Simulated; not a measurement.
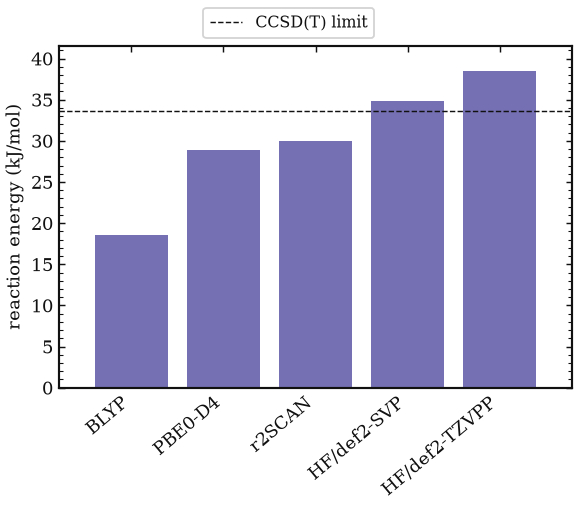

Electronic reaction energy of CH₆SiTe (C[SiH2][TeH]) + GaHClF ([F][GaH][Cl]) → CH₅ClFGaSi (C[SiH2][Ga]([F])[Cl]) + H₂Te ([TeH2]) (SMILES in brackets) at several levels (functionals in def2-TZVPP unless a basis is named), isolated molecules at PBE0-D4 triple-zeta geometries, minima by their frequencies, no zero-point or thermal terms. The line is frozen-core CCSD(T) at the basis limit (MP2 extrapolated from triple and quadruple zeta, plus CCSD(T) less MP2 in a smaller set). No dispersion term is added to BLYP and r2SCAN. The distance of HF/def2-SVP to the limit includes basis error. Core potentials past Kr. The limit lies 4.3 kJ/mol from CCSD(T)/def2-TZVPP, so the line itself is uncertain by a part of that.

Question: What do zero-point energy and temperature add?

Answer: Zero-point change −3.8 kJ/mol; at 298.15 K and 1 bar the CCSD(T) limit plus thermal terms gives an enthalpy of reaction of 33.1 and a free energy of 31.2 kJ/mol (harmonic PBE0-D4 modes, ideal gas).

Question: What range do the values span, the line included?

Answer: From 18.6 kJ/mol (BLYP) to 38.4 kJ/mol (HF/def2-TZVPP).

Caveats: no scalar relativity up to krypton; outer-core shells are correlated without core-valence functions, which makes the correlated values less sure; spin-orbit coupling is left out, and with Te it can shift these values; one conformer of each flexible molecule.
